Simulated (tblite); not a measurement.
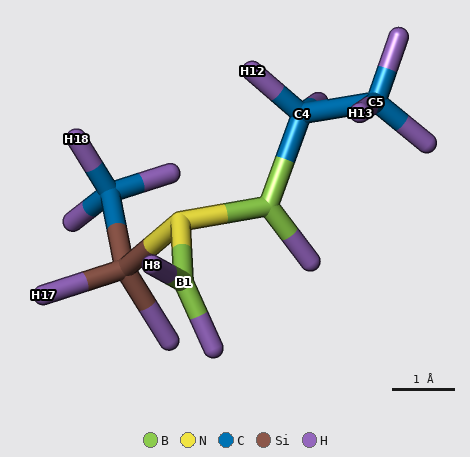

**Figure 1.** The starting structure (stick view, seen at a tilt; atoms are numbered from 1 in the order of the input).

**Run report: C3H13B2NSi, geometry relaxation**

- system: C3H13B2NSi, SMILES BN(BCC)[SiH2]C
- method: GFN2-xTB geometry optimisation, gas phase (tblite 0.8.0)

## Input file
```
{"job": {"xc": "GFN2-xTB", "basis": "xTB", "kind": "relax"}, "charge": 0, "multiplicity": 1}
B      0.263100    -1.682600     1.714100
N     -0.184900    -0.410000     0.974200
B      0.512500    -0.399700    -0.376700
C      1.336300     0.890900    -0.841200
C      2.786400     0.514300    -1.115300
Si    -1.958400    -0.508500     0.719300
C     -2.570900     1.098500    -0.015900
H      0.738700    -1.592200     2.795900
H      0.070400    -2.754700     1.248600
H      0.365700    -1.299000    -1.132800
H      0.868100     1.307800    -1.747600
H      1.300000     1.644500    -0.025700
H      3.268000     0.101700    -0.203300
H      3.347500     1.424700    -1.436600
H      2.841000    -0.221000    -1.943000
H     -2.280600    -1.620600    -0.171400
H     -2.628800    -0.720800     2.013400
H     -2.314200     1.929300     0.665400
H     -3.673300     1.047300    -0.129200
H     -2.091700     1.260700    -0.995100
```

The first line tells a small driver script what to run in tblite; the rest is the geometry in Å.

Machine: 1 CPU thread, shared host.

Launch command:
```bash
OMP_NUM_THREADS=1 python <driver script> task.json out
```

## What the program printed
```
step      E/eV     max force
  0    -549.18400    2.308
  1    -549.37862    1.425
  2    -549.48296    0.662
  3    -549.50925    0.422
  4    -549.53877    0.375
  5    -549.55095    0.413
  6    -549.59470    0.421
  7    -549.61688    0.353
  8    -549.63779    0.296
  9    -549.65541    0.371
 10    -549.67654    0.369
 11    -549.70006    0.470
 12    -549.73074    0.503
 13    -549.77444    0.458
 14    -549.83318    0.508
 15    -549.87978    0.471
 16    -549.91203    0.413
 17    -549.95312    0.401
 18    -549.97738    0.415
 19    -549.97871    0.780
 20    -550.02809    0.507
 21    -550.05580    0.369
 22    -550.12131    0.376
 23    -550.14994    0.439
 24    -550.18386    0.480
 25    -550.22556    0.451
 26    -550.25205    0.408
 27    -550.26995    0.385
 28    -550.28839    0.311
 29    -550.30815    0.313
 30    -550.32480    0.277
 31    -550.33836    0.347
 32    -550.35347    0.324
 33    -550.36699    0.241
 34    -550.38013    0.207
 35    -550.38603    0.197
 36    -550.39251    0.197
 37    -550.39877    0.211
 38    -550.40511    0.167
 39    -550.40911    0.114
 40    -550.41172    0.130
 41    -550.41402    0.115
 42    -550.41680    0.133
 43    -550.42014    0.119
 44    -550.42264    0.105
 45    -550.42440    0.101
 46    -550.42660    0.092
 47    -550.42890    0.098
 48    -550.43100    0.118
 49    -550.43275    0.125
 50    -550.43459    0.119
 51    -550.43665    0.111
 52    -550.43894    0.106
 53    -550.44116    0.093
 54    -550.44285    0.080
 55    -550.44416    0.088
 56    -550.44555    0.089
 57    -550.44705    0.084
 58    -550.44844    0.067
 59    -550.44953    0.078
 60    -550.45041    0.069
 61    -550.45145    0.075
 62    -550.45284    0.081
 63    -550.45434    0.086
 64    -550.45559    0.074
 65    -550.45650    0.065
 66    -550.45726    0.057
 67    -550.45804    0.070
 68    -550.45877    0.073
 69    -550.45936    0.058
 70    -550.45989    0.052
 71    -550.46046    0.055
 72    -550.46116    0.082
 73    -550.46193    0.080
 74    -550.46258    0.050
 75    -550.46305    0.057
 76    -550.46354    0.059
 77    -550.46420    0.074
 78    -550.46499    0.073
 79    -550.46576    0.072
 80    -550.46650    0.077
 81    -550.46739    0.082
 82    -550.46860    0.088
 83    -550.46992    0.085
 84    -550.47091    0.076
 85    -550.47154    0.074
 86    -550.47215    0.068
 87    -550.47294    0.076
 88    -550.47406    0.077
 89    -550.47576    0.094
 90    -550.47710    0.099
 91    -550.47918    0.114
 92    -550.48172    0.107
 93    -550.48396    0.087
 94    -550.48528    0.085
 95    -550.48601    0.128
 96    -550.48700    0.112
 97    -550.48885    0.072
 98    -550.49017    0.076
 99    -550.49139    0.084
100    -550.49252    0.102
101    -550.49461    0.117
102    -550.49707    0.123
103    -550.49930    0.114
104    -550.50092    0.128
105    -550.50268    0.131
106    -550.50502    0.134
107    -550.50861    0.136
108    -550.51259    0.167
109    -550.51687    0.166
110    -550.52036    0.127
111    -550.52395    0.157
112    -550.52652    0.133
113    -550.52930    0.113
114    -550.53164    0.099
115    -550.53458    0.114
116    -550.53749    0.134
117    -550.54039    0.137
118    -550.54314    0.132
119    -550.54535    0.092
120    -550.54800    0.099
121    -550.54981    0.092
122    -550.55119    0.100
123    -550.55241    0.078
124    -550.55414    0.095
125    -550.55635    0.098
126    -550.55862    0.173
127    -550.56044    0.140
128    -550.56247    0.107
129    -550.56391    0.063
130    -550.56512    0.072
131    -550.56611    0.068
132    -550.56719    0.114
133    -550.56817    0.082
134    -550.56889    0.065
135    -550.56933    0.066
136    -550.56980    0.052
137    -550.57029    0.056
138    -550.57093    0.079
139    -550.57171    0.088
140    -550.57250    0.078
141    -550.57316    0.058
142    -550.57375    0.057
143    -550.57436    0.062
144    -550.57501    0.057
145    -550.57562    0.068
146    -550.57612    0.057
147    -550.57659    0.070
148    -550.57714    0.060
149    -550.57776    0.060
150    -550.57832    0.052
151    -550.57882    0.051
152    -550.57937    0.059
153    -550.57994    0.054
154    -550.58044    0.047
155    -550.58083    0.043
156    -550.58120    0.044
157    -550.58161    0.050
158    -550.58207    0.054
159    -550.58253    0.055
160    -550.58290    0.052
161    -550.58318    0.039
162    -550.58344    0.039
163    -550.58372    0.044
164    -550.58404    0.042
165    -550.58440    0.046
166    -550.58479    0.051
167    -550.58525    0.056
168    -550.58587    0.062
169    -550.58665    0.054
170    -550.58754    0.071
171    -550.58858    0.087
172    -550.58996    0.109
173    -550.59129    0.150
174    -550.59391    0.116
175    -550.59795    0.152
176    -550.60183    0.241
177    -550.60626    0.176
178    -550.61027    0.218
179    -550.61117    0.264
180    -550.61717    0.173
181    -550.61961    0.140
182    -550.62224    0.101
183    -550.62503    0.179
184    -550.62635    0.098
185    -550.62759    0.110
186    -550.62924    0.090
187    -550.63061    0.073
188    -550.63197    0.054
189    -550.63247    0.062
190    -550.63286    0.045
191    -550.63322    0.048
192    -550.63378    0.042
193    -550.63416    0.038
194    -550.63457    0.038
195    -550.63489    0.040
196    -550.63518    0.043
197    -550.63548    0.052
198    -550.63585    0.045
199    -550.63622    0.050
200    -550.63651    0.040
201    -550.63675    0.042
202    -550.63696    0.034
203    -550.63716    0.032
204    -550.63732    0.028
205    -550.63750    0.030
206    -550.63771    0.033
207    -550.63803    0.048
208    -550.63843    0.054
209    -550.63882    0.044
210    -550.63909    0.030
211    -550.63929    0.027
212    -550.63945    0.037
213    -550.63964    0.042
214    -550.63990    0.045
215    -550.64015    0.029
216    -550.64034    0.038
217    -550.64049    0.034
218    -550.64061    0.026
219    -550.64073    0.022
220    -550.64081    0.020
221    -550.64088    0.018
222    -550.64095    0.017
223    -550.64104    0.015
224    -550.64112    0.018
225    -550.64119    0.022
226    -550.64125    0.027
227    -550.64132    0.024
228    -550.64139    0.022
229    -550.64147    0.029
230    -550.64155    0.028
231    -550.64165    0.020
232    -550.64176    0.018
233    -550.64189    0.025
234    -550.64202    0.035
235    -550.64215    0.030
236    -550.64226    0.024
237    -550.64237    0.028
238    -550.64248    0.031
239    -550.64262    0.027
240    -550.64280    0.031
241    -550.64296    0.028
242    -550.64308    0.027
243    -550.64319    0.025
244    -550.64332    0.026
245    -550.64354    0.026
246    -550.64371    0.028
247    -550.64389    0.033
248    -550.64413    0.039
249    -550.64445    0.038
250    -550.64472    0.063
251    -550.64483    0.065
252    -550.64533    0.046
253    -550.64576    0.055
254    -550.64641    0.049
255    -550.64707    0.091
256    -550.64763    0.080
257    -550.64802    0.128
258    -550.64863    0.040
259    -550.64894    0.036
260    -550.64962    0.071
261    -550.64998    0.050
262    -550.65019    0.030
263    -550.65036    0.029
264    -550.65059    0.026
265    -550.65070    0.057
266    -550.65088    0.029
267    -550.65099    0.023
268    -550.65111    0.023
269    -550.65120    0.031
270    -550.65133    0.033
271    -550.65147    0.026
272    -550.65159    0.026
273    -550.65169    0.022
274    -550.65178    0.026
275    -550.65186    0.027
276    -550.65193    0.023
277    -550.65201    0.017
278    -550.65205    0.013
279    -550.65210    0.013
280    -550.65212    0.012
281    -550.65215    0.012
282    -550.65217    0.011
283    -550.65219    0.013
284    -550.65223    0.012
285    -550.65226    0.013
286    -550.65229    0.017
287    -550.65232    0.018
288    -550.65236    0.018
289    -550.65239    0.018
290    -550.65243    0.015
291    -550.65247    0.011
292    -550.65251    0.015
293    -550.65255    0.018
294    -550.65259    0.014
295    -550.65262    0.008
296    -550.65263    0.007
297    -550.65264    0.009
298    -550.65265    0.011
299    -550.65267    0.009
300    -550.65268    0.008
301    -550.65268    0.008
302    -550.65270    0.010
303    -550.65271    0.010
304    -550.65273    0.010
305    -550.65274    0.009
306    -550.65276    0.008
307    -550.65277    0.010
308    -550.65279    0.008
309    -550.65280    0.008
310    -550.65281    0.009
311    -550.65282    0.010
312    -550.65284    0.008
313    -550.65285    0.007
314    -550.65285    0.007
315    -550.65286    0.011
316    -550.65287    0.012
317    -550.65288    0.009
318    -550.65289    0.007
319    -550.65290    0.006
320    -550.65290    0.009
321    -550.65291    0.010
322    -550.65292    0.008
323    -550.65293    0.005
324    -550.65293    0.008
325    -550.65294    0.010
326    -550.65295    0.009
327    -550.65296    0.006
328    -550.65297    0.007
329    -550.65298    0.008
330    -550.65299    0.009
331    -550.65301    0.008
332    -550.65303    0.010
333    -550.65304    0.009
334    -550.65305    0.008
335    -550.65307    0.008
336    -550.65308    0.007
337    -550.65309    0.007
338    -550.65310    0.008
339    -550.65311    0.006
340    -550.65312    0.007
341    -550.65312    0.007
342    -550.65313    0.006
343    -550.65314    0.006
344    -550.65314    0.008
345    -550.65315    0.009
346    -550.65316    0.008
347    -550.65317    0.005
348    -550.65317    0.005
349    -550.65318    0.006
350    -550.65318    0.006
351    -550.65318    0.006
352    -550.65319    0.004
353    -550.65319    0.004
354    -550.65319    0.004
355    -550.65320    0.005
356    -550.65320    0.004
357    -550.65320    0.004
358    -550.65320    0.004
359    -550.65321    0.004
360    -550.65321    0.004
361    -550.65321    0.004
362    -550.65322    0.003
363    -550.65322    0.003
364    -550.65322    0.004
365    -550.65322    0.003
366    -550.65322    0.002
```

## Trajectory as extended XYZ (Å, eV, eV/Å), 5 of the 12 frames kept, from step=0 to step=366
```
20
Properties=species:S:1:pos:R:3:forces:R:3 step=0 energy=-549.18400
B     0.2631   -1.6826    1.7141   -0.6070   1.4180  -0.6050
N    -0.1849   -0.4100    0.9742    0.2830  -2.1760  -0.7150
B     0.5125   -0.3997   -0.3767   -0.7880   0.2610   0.9530
C     1.3363    0.8909   -0.8412   -0.6880  -0.1620   0.8910
C     2.7864    0.5143   -1.1153    0.7010   0.3090  -0.4080
Si   -1.9584   -0.5085    0.7193    1.0400  -0.1840   0.6380
C    -2.5709    1.0985   -0.0159   -0.1760   0.5100  -0.1540
H     0.7387   -1.5922    2.7959   -0.1800   0.1380  -0.3820
H     0.0704   -2.7547    1.2486    0.2090   0.3160   0.0020
H     0.3657   -1.2990   -1.1328    0.2350   0.0150   0.2310
H     0.8681    1.3078   -1.7476    0.2730   0.0040   0.3000
H     1.3000    1.6445   -0.0257    0.0730  -0.1650  -0.6490
H     3.2680    0.1017   -0.2033   -0.2980   0.2190  -0.6910
H     3.3475    1.4247   -1.4366   -0.2400  -0.7000   0.2700
H     2.8410   -0.2210   -1.9430    0.0680   0.3280   0.5880
H    -2.2806   -1.6206   -0.1714   -0.2590  -0.1890  -0.1310
H    -2.6288   -0.7208    2.0134    0.1930  -0.0430   0.0010
H    -2.3142    1.9293    0.6654   -0.2480  -0.2960  -0.5760
H    -3.6733    1.0473   -0.1292    0.8380   0.2150  -0.0270
H    -2.0917    1.2607   -0.9951   -0.4280   0.1820   0.4630
20
Properties=species:S:1:pos:R:3:forces:R:3 step=99 energy=-550.49139
B     0.1532   -2.0453    1.6099    0.0000   0.0180  -0.0090
N    -0.2967   -1.1194    0.6444   -0.0210   0.0160   0.0000
B     0.6168   -0.8354   -0.4299    0.0040   0.0430  -0.0090
C     1.0154    0.6518   -0.8113    0.0250   0.0260  -0.0140
C     2.5195    0.8327   -1.0651   -0.0300  -0.0290   0.0060
Si   -1.8896   -0.3795    0.8003   -0.0480   0.0390  -0.0090
C    -2.1476    1.2569   -0.1306   -0.0380   0.0010   0.0050
H    -0.4379   -2.1597    2.6161   -0.0110  -0.0400  -0.0540
H     1.1375   -2.6522    1.4178   -0.0110   0.0010   0.0170
H     1.1027   -1.7361   -1.0053    0.0600   0.0080   0.0200
H     0.4852    0.9462   -1.7225    0.0040  -0.0090  -0.0110
H     0.7114    1.3593   -0.0373    0.0250   0.0020  -0.0040
H     3.0849    0.5434   -0.1802   -0.0030   0.0290  -0.0430
H     2.7525    1.8731   -1.2975   -0.0170  -0.0820   0.0080
H     2.8498    0.2106   -1.8958   -0.0280   0.0310   0.0440
H    -2.8252   -1.3645    0.2217    0.0020  -0.0020   0.0340
H    -2.1531   -0.1690    2.2290    0.0260   0.0160  -0.0100
H    -1.4883    2.0535    0.1981    0.0370  -0.0290  -0.0140
H    -3.1625    1.6029    0.0395   -0.0500  -0.0330   0.0270
H    -2.0331    1.1412   -1.2043    0.0750  -0.0050   0.0170
20
Properties=species:S:1:pos:R:3:forces:R:3 step=199 energy=-550.63622
B    -0.3780   -2.4844    1.0627   -0.0440   0.0030   0.0070
N    -0.2888   -1.1337    0.6361   -0.0220   0.0090   0.0090
B     0.8551   -0.7310   -0.1221   -0.0190  -0.0020   0.0060
C     1.1535    0.7848   -0.4717    0.0110  -0.0050   0.0030
C     2.5549    1.0488   -1.0289   -0.0240   0.0010  -0.0120
Si   -1.5530    0.0270    1.1037    0.0350  -0.0070  -0.0350
C    -2.3080    0.8593   -0.4319   -0.0070  -0.0050   0.0000
H    -1.2671   -2.8247    1.7459    0.0040   0.0130  -0.0060
H     0.4365   -3.2586    0.7387    0.0090   0.0070  -0.0090
H     1.5895   -1.5657   -0.4925    0.0290  -0.0070  -0.0110
H     0.4249    1.1258   -1.2123    0.0090   0.0100  -0.0130
H     1.0022    1.4225    0.4035   -0.0150   0.0030   0.0190
H     3.3157    0.6968   -0.3366    0.0030   0.0160   0.0180
H     2.7147    2.1115   -1.2040    0.0040   0.0170   0.0070
H     2.6916    0.5272   -1.9722    0.0140  -0.0350  -0.0240
H    -2.5895   -0.7212    1.8178   -0.0040  -0.0100   0.0020
H    -0.9448    1.0170    2.0044    0.0120   0.0120   0.0260
H    -1.7798    1.7695   -0.6980    0.0030   0.0020  -0.0040
H    -3.3418    1.1368   -0.2472    0.0040  -0.0120   0.0150
H    -2.2927    0.2030   -1.2983   -0.0040  -0.0080   0.0010
20
Properties=species:S:1:pos:R:3:forces:R:3 step=266 energy=-550.65088
B    -0.4764   -2.4839    0.8695   -0.0120  -0.0090   0.0040
N    -0.2637   -1.1045    0.6128   -0.0060  -0.0080  -0.0020
B     0.9058   -0.7131   -0.1099   -0.0050   0.0080  -0.0020
C     1.1722    0.7773   -0.5803    0.0130   0.0050  -0.0050
C     2.6307    1.0873   -0.9296    0.0220  -0.0100   0.0000
Si   -1.4730    0.0764    1.1662    0.0230  -0.0040  -0.0120
C    -2.4212    0.7839   -0.3200    0.0020   0.0020   0.0020
H    -1.4411   -2.8310    1.4373    0.0130  -0.0010  -0.0050
H     0.3057   -3.2746    0.5067   -0.0010   0.0000   0.0050
H     1.6809   -1.5468   -0.3957   -0.0020   0.0150   0.0010
H     0.5709    0.9528   -1.4789   -0.0110  -0.0050  -0.0050
H     0.8268    1.5099    0.1534    0.0010   0.0000  -0.0010
H     3.2667    0.9690   -0.0546   -0.0150   0.0080  -0.0010
H     2.7408    2.1079   -1.2958   -0.0100  -0.0120   0.0160
H     2.9921    0.4092   -1.6997   -0.0140   0.0020   0.0050
H    -2.3917   -0.6231    2.0672   -0.0060  -0.0010   0.0050
H    -0.7663    1.1191    1.9239    0.0060   0.0040   0.0080
H    -1.7905    1.4229   -0.9310   -0.0220  -0.0080  -0.0170
H    -3.2658    1.3805    0.0123    0.0130   0.0000   0.0040
H    -2.8081   -0.0086   -0.9568    0.0110   0.0150  -0.0010
20
Properties=species:S:1:pos:R:3:forces:R:3 step=366 energy=-550.65322
B    -0.4626   -2.4887    0.8681    0.0000   0.0000   0.0000
N    -0.2624   -1.1134    0.5812    0.0000  -0.0010   0.0000
B     0.8763   -0.7280   -0.1905    0.0000  -0.0020   0.0000
C     1.1433    0.7572   -0.6769    0.0000   0.0010   0.0010
C     2.6255    1.1029   -0.8484    0.0000   0.0000  -0.0010
Si   -1.4380    0.0820    1.1730    0.0000   0.0000   0.0010
C    -2.4261    0.7953   -0.2841    0.0000   0.0000   0.0000
H    -1.3983   -2.8271    1.4864    0.0010   0.0010  -0.0010
H     0.3030   -3.2851    0.4830    0.0000   0.0020   0.0000
H     1.6357   -1.5637   -0.5098    0.0000  -0.0010   0.0000
H     0.6596    0.8697   -1.6541    0.0010  -0.0010  -0.0010
H     0.6860    1.5078   -0.0283   -0.0010   0.0020   0.0010
H     3.1413    1.0453    0.1077    0.0000  -0.0010  -0.0020
H     2.7507    2.1105   -1.2427    0.0000   0.0010   0.0010
H     3.1039    0.4059   -1.5324    0.0000  -0.0010   0.0010
H    -2.3393   -0.6030    2.1033    0.0010   0.0000   0.0000
H    -0.6942    1.1136    1.9113    0.0000   0.0000   0.0010
H    -1.7908    1.3192   -0.9918   -0.0010   0.0000   0.0000
H    -3.1728    1.4994    0.0707   -0.0010   0.0000  -0.0010
H    -2.9461    0.0107   -0.8287    0.0000   0.0010   0.0000
```

## Summary

| quantity | value |
| --- | --- |
| outcome | converged |
| total energy | −550.6532 eV |
| wall time | 2.8 s |
| peak memory | 0.19 GiB |

Hardware used: one thread of Arm Neoverse V1. The machine was shared with other jobs.
